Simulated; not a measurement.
## Run report: HfCl₂F₃, geometry relaxation

System: HfCl₂F₃, multiplicity 2.
Method: UKS BHLYP/def2-SVP.

The input holds or restrains some coordinates. It belongs to a series of runs on one base structure; here: pulled along the bonds that form and break, towards end B. Figures and captions count atoms from 1; the log counts them from 0 in places.

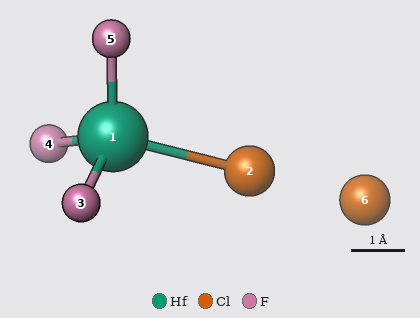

Fig. 1: The starting structure (ball-and-stick view, seen at a tilt; atoms are numbered from 1 in the order of the input). Sticks mark near contacts.

### Input
```yaml
crystal:
  periodic: [false, false, false]
  atoms:
    - { symbol: Hf, position_ang: [0.0, 0.0, 0.0] }
    - { symbol: Cl, position_ang: [0.0, 0.0, 2.77] }
    - { symbol: F, position_ang: [1.8671, 0.0, -0.6593] }
    - { symbol: F, position_ang: [-0.9326, 1.6157, -0.6593] }
    - { symbol: F, position_ang: [-0.9326, -1.6157, -0.6593] }
    - { symbol: Cl, position_ang: [0.0, 0.0, 5.11] }
magnetization:
  spin_polarized: true
  initial_magnetization: 1
basis:
  gaussian: { orbitals: def2-SVP }
hamiltonian:
  xc: { name: BHLYP }
relax:
  f_tol: 0.15
  max_steps: 25
  restrain:
    - { distance: [1, 5], at: 2.04, k: 30.0 }
    - { distance: [0, 1], at: 3.72, k: 30.0 }
```

Machine: 4 threads of Arm Neoverse V2, 24 GiB of memory available, shared host.

Run as:
```bash
dft run input.yaml --threads 4 --pin off --max-ram 5120MiB --backend cpu --events-out ev --progress --plain --runs-dir out
```

### Log
```
The last accepted step is kept in [file] (removed where the run ends without a failure and the disk answers)
Engine: dft, aarch64-unknown-linux-gnu
Functional definition: BHLYP
  parameter a = 0.5
  exchange = (1 - a)*b88_x + a*exact_x
  correlation = lyp_c
1092 factors; integrals over basis functions are off by at most 4.0e-4 eV
mean field evaluation 1: about -34480.4250 eV, gradient 4.4e1 eV
mean field evaluation 2: about -34458.1701 eV, gradient 9.4e1 eV
mean field evaluation 4: about -34488.3294 eV, gradient 1.5e0 eV
mean field evaluation 8: about -34488.4699 eV, gradient 7.8e-2 eV
mean field evaluation 16: about -34488.4700 eV, gradient 3.5e-4 eV
mean field -34488.47000921 eV, -1267.4278957138 hartree, gradient 4.2e-5 eV, S^2 0.758783; 2 other end points of the search recorded, 0 dependent functions left out
the calculation of the forces begins
reference -34488.47023601 eV, -1267.4279040488 hartree; 37, 36 occupied and 73, 74 virtual orbitals, 1092 factors
relax step   1: F+E_penalty+E_count = -34488.47000921 eV  Δ(F+E_penalty+E_count) = +0.000e0 eV  max|allowed force component| = 4.830e0 eV/Å  E_restraint = 14.88750000 eV  max|allowed force component, restraints' pulls added| = 3.267e1 eV/Å  Δτ_max = 0.0000 Å  (49 SCF iters, accepted)
  distance Cl 1 - Cl 5 = 2.3400 Å
  distance Hf 0 - Cl 1 = 2.7700 Å
these checks for a lower state are left out or cut short: starts, cluster_reference, orbital_swaps, neighbouring_geometries, increment
1092 factors; integrals over basis functions are off by at most 6.3e-4 eV
mean field evaluation 32: about -34487.5616 eV, gradient 3.1e-3 eV
mean field -34487.56163784 eV, -1267.3945136818 hartree, gradient 2.6e-5 eV, S^2 0.775108; 0 other end points of the search recorded, 0 dependent functions left out
the calculation of the forces begins
reference -34487.56186322 eV, -1267.3945219643 hartree; 37, 36 occupied and 73, 74 virtual orbitals, 1092 factors
relax step   2: F+E_penalty+E_count = -34487.56163784 eV  Δ(F+E_penalty+E_count) = +9.084e-1 eV  max|allowed force component| = 3.093e0 eV/Å  E_restraint = 5.08726144 eV  max|allowed force component, restraints' pulls added| = 1.763e1 eV/Å  Δτ_max = 0.1950 Å  (52 SCF iters, accepted)
  distance Cl 1 - Cl 5 = 2.1612 Å
  distance Hf 0 - Cl 1 = 3.1504 Å
these checks for a lower state are left out or cut short: starts, cluster_reference, orbital_swaps, neighbouring_geometries, increment
1092 factors; integrals over basis functions are off by at most 1.0e-3 eV
mean field -34487.15120958 eV, -1267.3794307214 hartree, gradient 8.5e-5 eV, S^2 0.754434; 0 other end points of the search recorded, 0 dependent functions left out
the calculation of the forces begins
reference -34487.15143562 eV, -1267.3794390282 hartree; 37, 36 occupied and 73, 74 virtual orbitals, 1092 factors
relax step   3: F+E_penalty+E_count = -34487.15120958 eV  Δ(F+E_penalty+E_count) = +4.104e-1 eV  max|allowed force component| = 1.159e0 eV/Å  E_restraint = 0.57182715 eV  max|allowed force component, restraints' pulls added| = 5.551e0 eV/Å  Δτ_max = 0.1950 Å  (46 SCF iters, accepted)
  distance Cl 1 - Cl 5 = 2.0327 Å
  distance Hf 0 - Cl 1 = 3.5249 Å
these checks for a lower state are left out or cut short: starts, cluster_reference, orbital_swaps, neighbouring_geometries, increment
1092 factors; integrals over basis functions are off by at most 1.0e-3 eV
mean field -34487.13095169 eV, -1267.3786862578 hartree, gradient 3.1e-5 eV, S^2 0.751763; 0 other end points of the search recorded, 0 dependent functions left out
the calculation of the forces begins
reference -34487.13117925 eV, -1267.3786946203 hartree; 37, 36 occupied and 73, 74 virtual orbitals, 1092 factors
relax step   4: F+E_penalty+E_count = -34487.13095169 eV  Δ(F+E_penalty+E_count) = +2.026e-2 eV  max|allowed force component| = 5.455e-1 eV/Å  E_restraint = 0.00331393 eV  max|allowed force component, restraints' pulls added| = 7.571e-1 eV/Å  Δτ_max = 0.1941 Å  (46 SCF iters, accepted)
  distance Cl 1 - Cl 5 = 2.0388 Å
  distance Hf 0 - Cl 1 = 3.7348 Å
these checks for a lower state are left out or cut short: starts, cluster_reference, orbital_swaps, neighbouring_geometries, increment
1092 factors; integrals over basis functions are off by at most 1.0e-3 eV
mean field -34487.15068215 eV, -1267.3794113385 hartree, gradient 3.7e-5 eV, S^2 0.752078; 0 other end points of the search recorded, 0 dependent functions left out
the calculation of the forces begins
reference -34487.15090932 eV, -1267.3794196869 hartree; 37, 36 occupied and 73, 74 virtual orbitals, 1092 factors
relax step   5: F+E_penalty+E_count = -34487.15068215 eV  Δ(F+E_penalty+E_count) = -1.973e-2 eV  max|allowed force component| = 2.580e-1 eV/Å  E_restraint = 0.00131002 eV  max|allowed force component, restraints' pulls added| = 1.354e-1 eV/Å  Δτ_max = 0.0209 Å  (43 SCF iters, accepted)
  distance Cl 1 - Cl 5 = 2.0457 Å
  distance Hf 0 - Cl 1 = 3.7126 Å
1092 factors; integrals over basis functions are off by at most 1.0e-3 eV
mean field evaluation 64: about -34479.4111 eV, gradient 4.2e1 eV
```

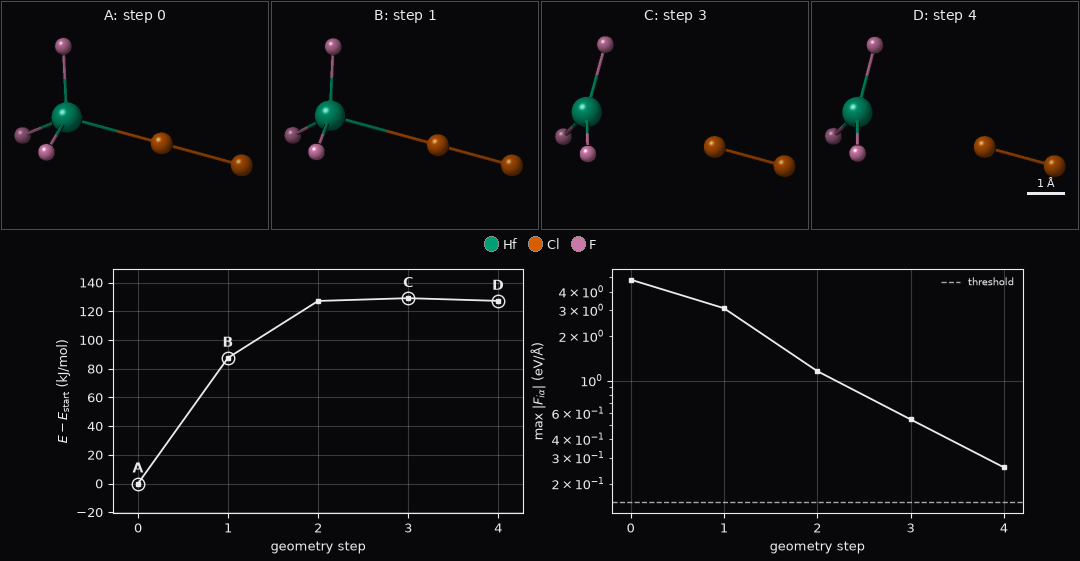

Fig. 2: Frames of the restrained relaxation (ball-and-stick view, seen at a tilt) above the curves, on which the letters mark them (the first geometry is step 0 here and step 1 in the log).

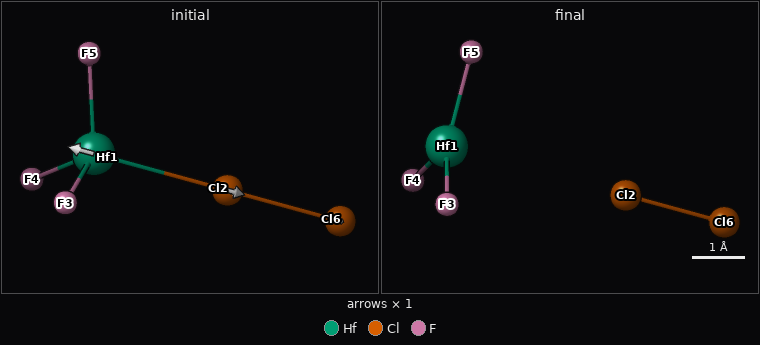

Fig. 3: Before (left) and after (right) the restrained relaxation, at one scale (ball-and-stick view, seen at a tilt). The white arrows give the displacements, at true length. The energy rises by 127.3 kJ/mol in 4 geometry steps. The largest force component goes from 4.8 to 0.26 eV/Å. The atom that moves furthest after the best rigid fit is Hf1 (0.56 Å). By element the largest moves are Hf 0.56 Å, Cl 0.38 Å, F 0.05 Å. Among the contacts that change: Hf1–Cl2 2.770 → 3.713 Å, Cl2–Cl6 2.340 → 2.046 Å, Hf1–F3 1.980 → 1.907 Å. Bonds break: Hf1–Cl2 (2.77 → 3.71 Å). Among the angles that change: F3–Hf1–F4 109.5° → 119.9°. (Atoms are counted from 1 in the order of the input.)

```
mean field -34487.15068215 eV, -1267.3794113385 hartree, gradient 3.7e-5 eV, S^2 0.752078; 1 other end points of the search recorded, 0 dependent functions left out
the calculation of the forces begins
reference -34487.15090932 eV, -1267.3794196869 hartree; 37, 36 occupied and 73, 74 virtual orbitals, 1092 factors
Total energy: -34487.15090932 eV, -1267.3794196869 hartree
Atom 0 at     0.000593    -0.000000    -0.563302 Å, force    -0.000057    -0.000000     0.177479 eV/Å
Atom 1 at    -0.000229     0.000000     3.149325 Å, force     0.000107    -0.000000    -0.258021 eV/Å
Atom 2 at     1.906528    -0.000000    -0.626498 Å, force    -0.002737     0.000000     0.000770 eV/Å
Atom 3 at    -0.952479     1.650518    -0.626246 Å, force     0.001360    -0.002115     0.000746 eV/Å
Atom 4 at    -0.952479    -1.650518    -0.626246 Å, force     0.001360     0.002115     0.000746 eV/Å
Atom 5 at    -0.000035     0.000000     5.195068 Å, force    -0.000033     0.000000     0.078280 eV/Å
Dipole moment:     0.000111    -0.000000    -0.077873 e Å
```

### Trajectory as extended XYZ (Å, eV, eV/Å), 5 frames, from step=1 to step=5
```
6
Properties=species:S:1:pos:R:3:forces:R:3 step=1 energy=-34488.47001
Hf    0.0000    0.0000    0.0000    0.0283   0.0000   0.1442
Cl    0.0000    0.0000    2.7700   -0.0005   0.0000  -4.8302
F     1.8671    0.0000   -0.6593   -2.5239   0.0000   0.8818
F    -0.9326    1.6157   -0.6593    1.2480  -2.1633   0.8735
F    -0.9326   -1.6157   -0.6593    1.2480   2.1633   0.8735
Cl    0.0000    0.0000    5.1100    0.0000   0.0000   2.0572
6
Properties=species:S:1:pos:R:3:forces:R:3 step=2 energy=-34487.56164
Hf    0.0003    0.0000   -0.1950    0.0198   0.0000   1.1563
Cl    0.0000    0.0000    2.9554    0.0001   0.0000  -3.0928
F     1.8535    0.0000   -0.6583   -0.6345   0.0000   0.1410
F    -0.9259    1.6042   -0.6584    0.3073  -0.5325   0.1361
F    -0.9259   -1.6042   -0.6584    0.3073   0.5325   0.1361
Cl    0.0000    0.0000    5.1166    0.0001   0.0000   1.5232
6
Properties=species:S:1:pos:R:3:forces:R:3 step=3 energy=-34487.15121
Hf    0.0006    0.0000   -0.3900    0.0006   0.0000   0.3026
Cl   -0.0001    0.0000    3.1349    0.0002   0.0000  -1.1592
F     1.8688    0.0000   -0.6701    0.4796   0.0000   0.0126
F    -0.9337    1.6177   -0.6701   -0.2402   0.4162   0.0123
F    -0.9337   -1.6177   -0.6701   -0.2402  -0.4162   0.0123
Cl    0.0000    0.0000    5.1676    0.0000   0.0000   0.8193
6
Properties=species:S:1:pos:R:3:forces:R:3 step=4 energy=-34487.13095
Hf    0.0008    0.0000   -0.5842   -0.0043   0.0000   0.1469
Cl   -0.0004    0.0000    3.1507    0.0001   0.0000  -0.2764
F     1.9254    0.0000   -0.6183   -0.5455   0.0000   0.0022
F    -0.9619    1.6667   -0.6178    0.2749  -0.4749   0.0020
F    -0.9619   -1.6667   -0.6178    0.2749   0.4749   0.0020
Cl    0.0000    0.0000    5.1894    0.0000   0.0000   0.1233
6
Properties=species:S:1:pos:R:3:forces:R:3 step=5 energy=-34487.15068
Hf    0.0006    0.0000   -0.5633   -0.0001   0.0000   0.1775
Cl   -0.0002    0.0000    3.1493    0.0001   0.0000  -0.2580
F     1.9065    0.0000   -0.6265   -0.0027   0.0000   0.0008
F    -0.9525    1.6505   -0.6262    0.0014  -0.0021   0.0007
F    -0.9525   -1.6505   -0.6262    0.0014   0.0021   0.0007
Cl    0.0000    0.0000    5.1951    0.0000   0.0000   0.0783
```

### Key numbers

| quantity | value |
| --- | --- |
| outcome | converged under the restraints of the input |
| total energy | −34487.1509 eV |
| mean-field energy | −34487.1509 eV |
| ⟨S²⟩ | 0.752 |
| largest force (length of the vector) at the end, held atoms and coordinates included | 0.258 eV/Å |
| wall time | 17 s (CPU time 64 s) |
| peak memory | 0.39 GiB |
